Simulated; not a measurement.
## HgSi7: geometry relaxation

System: HgSi7 (P6/mmm, 8 atoms in the cell).
Method: DFT PBE, scalar-relativistic, plane waves, PAW, no spin polarisation.

The structure was made by a generator, so it may or may not be a known phase. Figures and captions count atoms from 1; the log counts them from 0 in places.

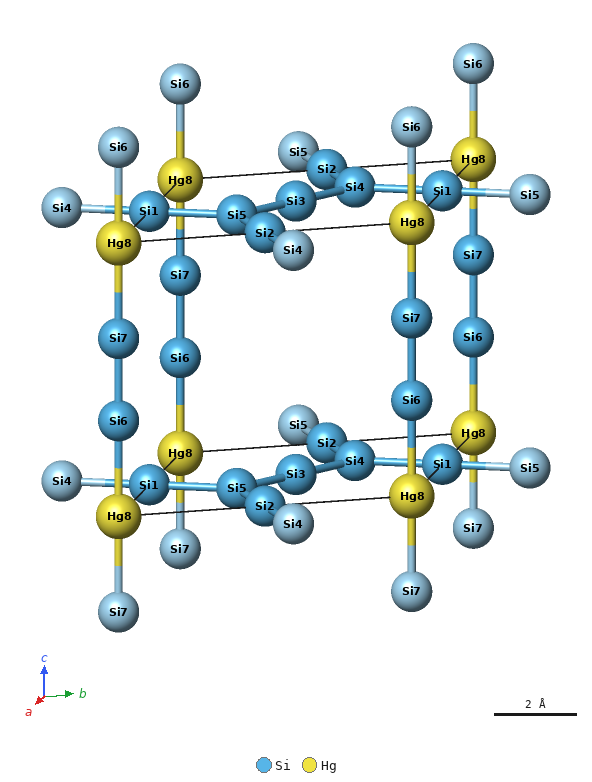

Figure 1. The starting structure (ball-and-stick view of the cell of the calculation, seen slightly off an axis; neighbours outside the cell are drawn fainter; atoms are numbered from 1 in the order of the input). An atom can appear more than once, as a periodic image.

## Summary

| quantity | value |
| --- | --- |
| outcome | converged |
| space group (tolerance 0.01 Å) | P6/mmm (191) |
| electrons treated | 48 |
| free energy | −18252.2190 eV |
| Fermi energy | 1.004 eV |
| gap on the k-point mesh | none (metallic) |
| pressure | −0.03 GPa |
| final volume | 347.85 Å³ |
| largest force (length of the vector) at the end | 0.005 eV/Å |
| final cell | a = 7.628 Å, b = 7.628 Å, c = 6.902 Å, α = 90.00°, β = 90.00°, γ = 120.00° |
| hardware | 1 thread of INTEL XEON PLATINUM @ 2.30GHz (Emerald Rapids), 24 GiB of memory available, shared host |
| wall time | 26 s |
| peak memory | 0.69 GiB |

The program warns: the exchange-correlation potential is rough where the density is thin. Spin–orbit coupling is left out, which matters for Hg.

## Input file
```yaml
crystal:
  lattice:
    - [7.6284733209, 0.0, 0.0]
    - [-3.8142366604, 6.6064516879, 0.0]
    - [0.0, 0.0, 6.9021770823]
  atoms:
    - { symbol: Si, position: [0.5, 0.0, 0.0] }
    - { symbol: Si, position: [0.0, 0.5, 0.0] }
    - { symbol: Si, position: [0.5, 0.5, 0.0] }
    - { symbol: Si, position: [0.3333333333, 0.6666666667, 0.0] }
    - { symbol: Si, position: [0.6666666667, 0.3333333333, 0.0] }
    - { symbol: Si, position: [0.0, 0.0, 0.3495530201] }
    - { symbol: Si, position: [0.0, 0.0, 0.6504469799] }
    - { symbol: Hg, position: [0.0, 0.0, 0.0] }
basis:
  ecutwfc: 420
kpoints:
  mp_grid: { grid: [6, 6, 6] }
hamiltonian:
  xc: pbe
scf:
  occupations: { method: gaussian, width: 0.1 }
output:
  forces: true
  stress: true
  eigenvalues: true
  write_density: true
  write_potential: true
  elf: true
  volumetric_format: npy
relax:
  adjacent_minimum: "off"
  f_tol: 0.01
  max_steps: 80
  cell: { stress_tol: 0.05 }
```

Launch command:
```bash
dft run input.yaml --threads 1 --pin off --max-ram 2560MiB --backend cpu --events-out ev --progress --plain --runs-dir out
```

## Log
```
Engine: dft, x86_64-unknown-linux-gnu
Pseudopotentials: kind: paw
Pseudopotential: Si, paw, valence charge 4, recommended cutoff 420 eV (normal), Si.paw
Pseudopotential: Hg, paw, valence charge 20, recommended cutoff 420 eV (normal), Hg.paw
Functional definition: PBE
  parameter kappa = 0.804
  parameter beta = 0.06672455060314922
  exchange = pbe_x(kappa = kappa, mu = beta*pi^2/3)
  correlation = pbe_c(beta = beta)
Crystal: 8 atoms, lattice volume = 347.850 Å³
Basis set: ecut = 420 eV, 6773 PW (Γ), exchange–correlation on 108×108×96 points (8 copies of the dense FFT grid, shifted against one another)
Bands: 32, of which v1, the nominal top of the filled ones, is band 24 counted from 1 (23 counted from 0)
Symmetry: 24 space group operations
Space group: P6/mmm (ITA 191), of the structure as read, at distance tolerance 7.0e-5 Å
k-points: 28 of 216
Non-local potential: Si, projectors of the file, l = 0: 2, l = 1: 2, l = 2: 2
Non-local potential: Hg, projectors of the file, l = 0: 3, l = 1: 2, l = 2: 2, l = 3: 1
PAW form: soft (Blöchl's): semilocal exchange-correlation on the pseudo side does not see the compensation charge
PAW one-centre angular grid: Si, 110 points (default); XC on 64 Gauss nodes
PAW one-centre angular grid: Hg, 590 points (default); XC on 64 Gauss nodes
Initial density: superposition of atomic densities (neutral atoms: chi_scale 0, normalization atom), corrected by the library's trained network
Initial wavefunctions: pseudopotential atomic-orbital guess
Functional: x = pbe(κ = 0.804, μ = 0.2195149727645171), c = pbe(β = 0.06672455060314922)
SCF iter   1: F=—  HF=-18252.298196 eV  |F-HF|=—  |Δ(HF+E_count)|=         —  Δρ=7.03e-3  dr2=5.79e-1  ethr=1.77e-3  ⟨swp⟩=9.1  Hψ=4967  notcnv=0
preconditioner: auto → LDOS  [metal: Δε(μ)=0.037 eV  Ē_g=6.752 eV  σ=0.100 eV  W_gap=0.21  n_scr=46 (ndim 8)  ℏωp=12.6 eV  f_vac=0.232  D(μ)=3.53/eV (n_scr^D=20)  β→1.0]
SCF iter   2: F=—  HF=-18252.223549 eV  |F-HF|=—  |Δ(HF+E_count)|=   7.46e-2  Δρ=2.66e-3  dr2=3.89e-2  ethr=1.21e-3  ⟨swp⟩=3.0  Hψ=1413  notcnv=0  defer=33
SCF iter   3: F=—  HF=-18252.219547 eV  |F-HF|=—  |Δ(HF+E_count)|=   4.00e-3  Δρ=6.61e-4  dr2=6.94e-3  ethr=8.11e-5  ⟨swp⟩=2.0  Hψ=1367  notcnv=0  defer=33
SCF iter   4: F=—  HF=-18252.218897 eV  |F-HF|=—  |Δ(HF+E_count)|=   6.50e-4  Δρ=1.30e-4  dr2=1.25e-4  ethr=1.45e-5  ⟨swp⟩=1.2  Hψ=871  notcnv=0  defer=33
SCF iter   5: F=—  HF=-18252.218893 eV  |F-HF|=—  |Δ(HF+E_count)|=   3.77e-6  Δρ=6.31e-5  dr2=4.86e-5  ethr=2.60e-7  ⟨swp⟩=2.1  Hψ=1397  notcnv=0  defer=33
SCF iter   6: F=—  HF=-18252.218986 eV  |F-HF|=—  |Δ(HF+E_count)|=   9.30e-5  Δρ=1.98e-5  dr2=2.61e-6  ethr=1.01e-7  ⟨swp⟩=1.3  Hψ=941  notcnv=0  defer=33
SCF iter   7: F=—  HF=-18252.218986 eV  |F-HF|=—  |Δ(HF+E_count)|=   1.46e-7  Δρ=8.38e-6  dr2=2.48e-7  ethr=5.45e-9  ⟨swp⟩=2.3  Hψ=1447  notcnv=0  defer=33
SCF iter   8: F=-18252.218986 eV  HF=-18252.218986 eV  |F-HF|=6.37e-10  |Δ(HF+E_count)|=   3.03e-8  Δρ=1.43e-6  dr2=1.14e-8  ethr=2.08e-10  ⟨swp⟩=16.4  Hψ=7374  notcnv=0
SCF 1 converged in 8 iterations: F = -18252.218986 eV  dr2 = 1.14e-8
  greatest PAW one-centre occupation: 1.000 electrons in one spin orbital (limit 2), on the Hg atom at site 7 (counted from 0), in its partial waves of l = 0
relax step   1: F+E_penalty+E_count = -18252.21898631 eV  Δ(F+E_penalty+E_count) = +0.000e0 eV  max|allowed force component| = 5.377e-3 eV/Å  Δτ_max = 0.0000 Å  P = -0.027 GPa  Ω = 347.850 Å³  (8 SCF iters, dr2 threshold 1.00e-7 eV, accepted)
Initial density: handed on by an earlier stage of this run
Initial wavefunctions: pseudopotential atomic-orbital guess (no wavefunctions were taken with the density)
iter 1 solved again at ethr=2.97e-7 eV; its pass at ethr=3.10e-3 eV (dr2=1.43e-4 eV) is discarded
SCF iter   1: F=—  HF=-18252.218879 eV  |F-HF|=—  |Δ(HF+E_count)|=         —  Δρ=1.86e-6  dr2=1.19e-8  ethr=2.97e-7  ⟨swp⟩=3.5  Hψ=7388  notcnv=0
eigensolver tolerance schedule: the retry pair's looser diagonalisation over-reported the residual by 11964.25 of it (diagonalisation noise at an unbounded share of the residual, at the tolerance the schedule requests for it); recorded, not acted on — ethr = c·dr2/N_el stays at c = 1.0e-1
preconditioner: auto → LDOS  [metal: Δε(μ)=0.045 eV  Ē_g=6.743 eV  σ=0.100 eV  W_gap=0.25  n_scr=46 (ndim 8)  ℏωp=12.6 eV  f_vac=0.221  D(μ)=3.87/eV (n_scr^D=20)  β→1.0]
SCF iter   2: F=—  HF=-18252.218986 eV  |F-HF|=—  |Δ(HF+E_count)|=   1.07e-4  Δρ=1.65e-6  dr2=1.02e-8  ethr=2.49e-11  ⟨swp⟩=3.9  Hψ=2415  notcnv=0
SCF iter   3: F=—  HF=-18252.218986 eV  |F-HF|=—  |Δ(HF+E_count)|=  4.80e-10  Δρ=6.55e-7  dr2=1.41e-9  ethr=2.12e-11  ⟨swp⟩=2.8  Hψ=1415  notcnv=0
SCF iter   4: F=—  HF=-18252.218986 eV  |F-HF|=—  |Δ(HF+E_count)|=  7.71e-10  Δρ=4.24e-7  dr2=4.82e-10  ethr=2.94e-12  ⟨swp⟩=2.0  Hψ=1442  notcnv=0
SCF iter   5: F=-18252.218986 eV  HF=-18252.218986 eV  |F-HF|=1.82e-11  |Δ(HF+E_count)|=  1.82e-11  Δρ=1.54e-7  dr2=7.44e-11  ethr=1.00e-12  ⟨swp⟩=8.0  Hψ=5576  notcnv=0
SCF 2 converged in 5 iterations: F = -18252.218986 eV  dr2 = 7.44e-11
relax step   2: F+E_penalty+E_count = -18252.21898632 eV  Δ(F+E_penalty+E_count) = -3.613e-9 eV  max|allowed force component| = 5.430e-3 eV/Å  Δτ_max = 0.0000 Å  P = -0.027 GPa  Ω = 347.850 Å³  stress off target by 4.54e-2 GPa  SCF on the basis re-selected at this cell (its energy is not comparable with the rows above)  (5 SCF iters)
```

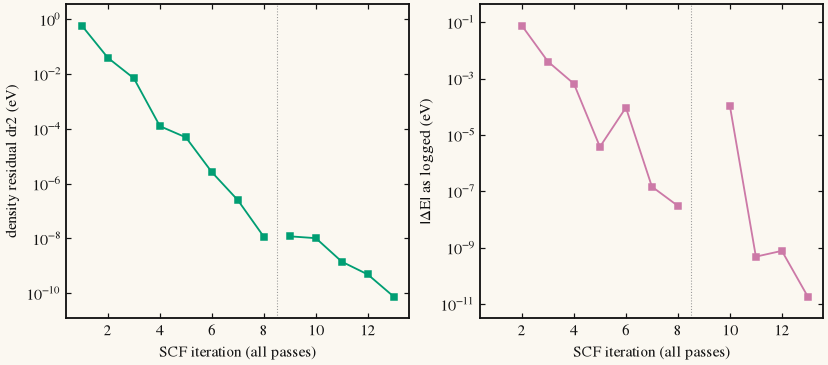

Figure 2. Convergence of the self-consistent field: density residual dr2 and size of the energy change against the SCF iteration. The dotted lines part the SCF passes of the relaxation: geometry steps, rejected trials and re-solves on a re-selected basis. The passes take 8 and 5 iterations.

```
basis re-selected at this cell: Δ(F+E_penalty+E_count) = -3.613e-9 eV, ΔP = -0.000 GPa vs the last step (what re-selecting the basis moved, of the pressure what is left beyond the Pulay correction that the steps carried, after the strain that the cell walked since its last selection, with what the two solves' SCF thresholds leave and, on support functions, any second-order correction that the steps lacked; it is no measure of the basis error at this ecutwfc). This SCF's stress stands 4.54e-2 GPa from its target on what of the cell is left free (relax.cell.stress_tol is 5.00e-2 GPa) and its largest allowed force component is 5.43e-3 eV/Å (relax.f_tol is 1.00e-2 eV/Å): within both
WARN: The input density's exchange-correlation potential varies sharply where the density is thin. Do not read a vacuum level from v_tot or v_xc, or from such a field of the output density. On a cell that repeats whose density bears no net charge and no dipole along the vacuum's axis use v_es (v_loc + v_h of the components); under efield.dipole_correction with no amplitude use v_es + v_field, which holds any external_charges[].barrier, or the levels of the report's work_function block, which leave it out; under a non-zero efield.amplitude the vacuum is tilted and has no level; on a cell that repeats and bears such a dipole with no correction it is tilted too, and efield.dipole_correction with no amplitude gives each side of its ramp a level where efield: is served; in a cell that repeats whose density bears a net charge (total_charge, or a fill off its count) it is curved and has none; of a slab under crystal.periodic whose density bears no net charge use v_es, which has a level on each side, short of where the two are joined; of another it falls or rises all the way out and has none; of a slab beside external_charges read slab_vacuum_level instead, which it has where they leave it neutral. The grid or the basis barely resolves most such structure, and the values can differ between equally converged runs; as a rule a tighter scf.convergence.dr2_threshold does not remove it. Where the density itself ripples (under the LDA too) a higher basis.ecutwfc lessens it. The files hold the spikes' plane waves up to the density's cutoff. Files: v_tot and the like, and their columns of v_z.tsv (output.write_potential); v_xc and the like, and their columns of v_comp_z.tsv (output.write_potential_components); where files of the output density stand in their place, no point of their own thin density is over the threshold below, and this is of outcome.potential() and, of a run that writes arrays (npy), the arrays of these names. Measured: with its Gaussian average of σ = 0.25 Å subtracted twice, the exchange-correlation potential is over 0.1 eV at 1281 of the grid points where the equally averaged density (valence and model cores) is under 1e-3 e/Å³, and 1.58 eV at the most among them, at an averaged density of 9.9e-4 e/Å³. See output.write_potential in the manual, Limitations
SCF converged after 5 iterations
Free energy (F): -18252.218986 eV
Harris-Foulkes:  -18252.218986 eV  (|F-HF|=1.82e-11)
Internal energy: -18252.199645 eV  (E = F + TS)
E sigma→0 (E₀):  -18252.209316 eV
Entropy (-TS):   -0.019342 eV (-2.418 meV/atom)
Fermi energy:    1.003720 eV
--- Per-component energies (eV) ---
  E_band       = -772.489738
  E_kinetic    = 867.430669
  E_local      = -6095.878249  (includes V_loc(G=0)·N_el)
  E_nonlocal   = 254.310464
  E_hartree    = 2614.828824
  E_xc         = -594.600532
  E_vxc        = -572.559205  (∫ρ·V_xc dr)
  E_paw        = -13531.018150  (= ΣΔE_a)
  E_vpaw       = -455.452446  (= ΣTr[D̂ρ^β])
  E_aug_tail   = 0.000991  (compensation charges beyond the density's cutoff)
  E_ewald      = -1767.273664
  E_smearing   = -0.019342  (= −TS)
  E_closure    = -0.000000  (closes the sum)
  Σ components = -18252.218986   (vs F -18252.218986, Δ=0.00e0)
--- Forces (eV/Å), atoms counted from 1 ---
  atom   1  Si     0.00000000     0.00000000    -0.00000000
  atom   2  Si     0.00000000     0.00000000     0.00000000
  atom   3  Si     0.00000000    -0.00000000     0.00000000
  atom   4  Si     0.00000000     0.00000000    -0.00000000
  atom   5  Si    -0.00000000    -0.00000000     0.00000000
  atom   6  Si     0.00000000    -0.00000000    -0.00542983
  atom   7  Si     0.00000000    -0.00000000     0.00542983
  atom   8  Hg     0.00000000     0.00000000     0.00000000
  max |Σ_I F_I| component: 2.78e-17 eV/Å
--- Stress (GPa, compression-positive) ---
       -0.017906       0.000000       0.000000
        0.000000      -0.017906       0.000000
        0.000000       0.000000      -0.045350
  P = ⅓ Tr σ = -0.0271 GPa (-0.271 kbar)
--- Band table (eV; the first three rows and the last of 28) ---
  k-point 0: bands = ["-114.3821", "-62.9887", "-62.7234", "-62.7234", "-9.7014", "-8.5299", "-7.7596", "-6.8607", "-6.8607", "-6.3462", "-6.3462", "-6.1690", "-5.8441", "-5.8441", "-4.1124", "-3.4469", "-2.9656", "-2.9656", "-1.3410", "-0.2194", "-0.2194", "0.6598", "0.7449", "1.1675", "1.1675", "1.1725", "1.1725", "2.6060", "3.5025", "3.5025", "3.7509", "3.7509"]
  k-point 1: bands = ["-114.3821", "-62.9887", "-62.7234", "-62.7234", "-9.6999", "-8.4412", "-7.7594", "-6.8603", "-6.8603", "-6.4560", "-6.3476", "-6.3476", "-5.8441", "-5.8441", "-4.2843", "-2.9632", "-2.9632", "-2.8399", "-1.3464", "-0.1514", "-0.1514", "0.6469", "0.7392", "1.0751", "1.0751", "1.1505", "1.1505", "2.6068", "3.4160", "3.4160", "3.6728", "3.7520"]
  k-point 2: bands = ["-114.3821", "-62.9887", "-62.7234", "-62.7234", "-9.6970", "-8.1889", "-7.7588", "-7.0237", "-6.8596", "-6.8596", "-6.3503", "-6.3503", "-5.8440", "-5.8440", "-4.3862", "-2.9584", "-2.9584", "-1.8523", "-1.2534", "0.0312", "0.0312", "0.6215", "0.6967", "0.8307", "0.8307", "1.1175", "1.1175", "2.2344", "2.6083", "3.2860", "3.2860", "3.7541"]
  k-point 27: bands = ["-114.3821", "-62.9887", "-62.7234", "-62.7234", "-9.0877", "-9.0877", "-7.9471", "-7.4019", "-6.8939", "-6.3526", "-6.3526", "-5.9106", "-5.9106", "-4.6921", "-4.6921", "-4.4591", "-2.5331", "-0.9438", "-0.9438", "-0.9202", "0.0519", "0.5780", "0.5780", "0.7612", "0.7612", "1.1273", "1.5560", "1.8583", "1.8583", "3.5298", "3.5298", "3.9871"]
--- Relaxed structure (1 steps of the walk, 1 accepted, 1 SCFs on fresh bases) ---
  F+E_penalty+E_count = -18252.21898632 eV   max|allowed force component| = 5.430e-3 eV/Å   (the final SCF, on the basis selected at the relaxed cell)
  cell:  # Å, volume = 347.8500 Å³
    - [7.6284733208473225, -2.8867454973070134e-11, 0.0]
    - [-3.8142366603986613, 6.606451687960054, 0.0]
    - [0.0, 0.0, 6.9021770823]
  atoms:
    - { symbol: Si, position: [0.49999999999999994, 4.0389678347315804e-28, 0.0] }
    - { symbol: Si, position: [0.0, 0.49999999999999994, 0.0] }
    - { symbol: Si, position: [0.5, 0.49999999999999994, 0.0] }
    - { symbol: Si, position: [0.3333333333333333, 0.6666666666666666, 0.0] }
    - { symbol: Si, position: [0.6666666666666667, 0.33333333333333326, 0.0] }
    - { symbol: Si, position: [0.0, 0.0, 0.34955302010000006] }
    - { symbol: Si, position: [0.0, 0.0, 0.6504469799] }
    - { symbol: Hg, position: [0.0, 0.0, 0.0] }
```

## Trajectory as extended XYZ (Å, eV, eV/Å), 2 frames, from step=1 to step=2
```
8
Lattice="7.6285 0.0000 0.0000 -3.8142 6.6065 0.0000 0.0000 0.0000 6.9022" Properties=species:S:1:pos:R:3:forces:R:3 step=1 energy=-18252.21899 pressure_GPa=-0.03
Si    3.8142    0.0000    0.0000    0.0000   0.0000   0.0000
Si   -1.9071    3.3032    0.0000    0.0000   0.0000   0.0000
Si    1.9071    3.3032    0.0000    0.0000   0.0000   0.0000
Si    0.0000    4.4043    0.0000    0.0000   0.0000   0.0000
Si    3.8142    2.2022    0.0000    0.0000   0.0000   0.0000
Si    0.0000    0.0000    2.4127    0.0000   0.0000  -0.0054
Si    0.0000    0.0000    4.4895    0.0000   0.0000   0.0054
Hg    0.0000    0.0000    0.0000    0.0000   0.0000   0.0000
8
Lattice="7.6285 0.0000 0.0000 -3.8142 6.6065 0.0000 0.0000 0.0000 6.9022" Properties=species:S:1:pos:R:3:forces:R:3 step=2 energy=-18252.21899 pressure_GPa=-0.03
Si    3.8142    0.0000    0.0000    0.0000   0.0000   0.0000
Si   -1.9071    3.3032    0.0000    0.0000   0.0000   0.0000
Si    1.9071    3.3032    0.0000    0.0000   0.0000   0.0000
Si    0.0000    4.4043    0.0000    0.0000   0.0000   0.0000
Si    3.8142    2.2022    0.0000    0.0000   0.0000   0.0000
Si    0.0000    0.0000    2.4127    0.0000   0.0000  -0.0054
Si    0.0000    0.0000    4.4895    0.0000   0.0000   0.0054
Hg    0.0000    0.0000    0.0000    0.0000   0.0000   0.0000
```

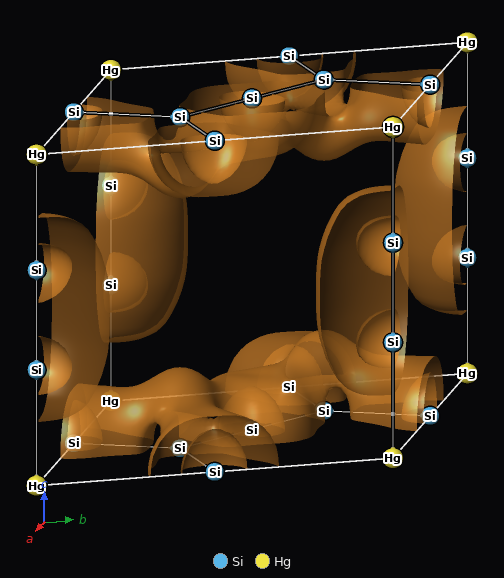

Figure 3. Isosurface of the electron localisation function at 0.65 (orange), seen slightly off an axis. Core shells and regions of very low density are left out. Sticks mark near contacts. The outline is the cell set on symmetry axes. Along the contacts the grid gives the following. Si–Si (2.08 Å): the ELF peaks at about 0.80 between the atoms (a shared electron pair). Si–Hg (2.41 Å): the ELF is about 0.45 at the midpoint. Core electrons are frozen (PAW), so the fields are smoothed inside the atomic spheres.

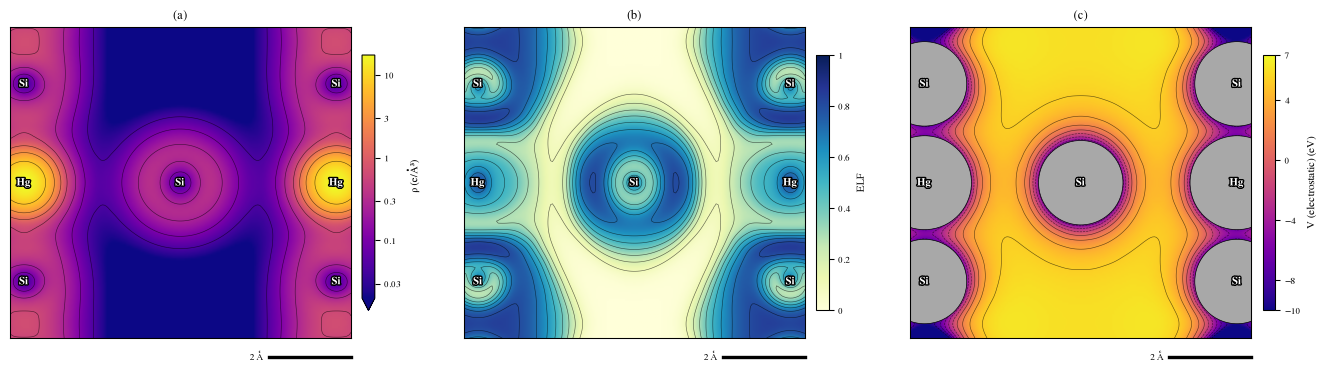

Figure 4. (a) valence pseudo-density; (b) electron localisation function; (c) electrostatic potential energy of an electron on the (010) plane of the conventional cell. Grey discs, where drawn, cover atomic cores. Atoms in the plane: Si and Hg. Si–Hg (2.41 Å): the density is about 0.6 e/Å³ at the midpoint; the ELF is about 0.45 at the midpoint. The density dies away to nearly zero in the voids. The strong features right at Hg lie inside the PAW spheres (semicore, d or f shells) and say nothing about bonding. Outside the cores the potential energy rises away from the atoms and is highest about 2.4 Å from the nearest atoms; outside the discs it spans about 16 eV, and its zero is arbitrary.
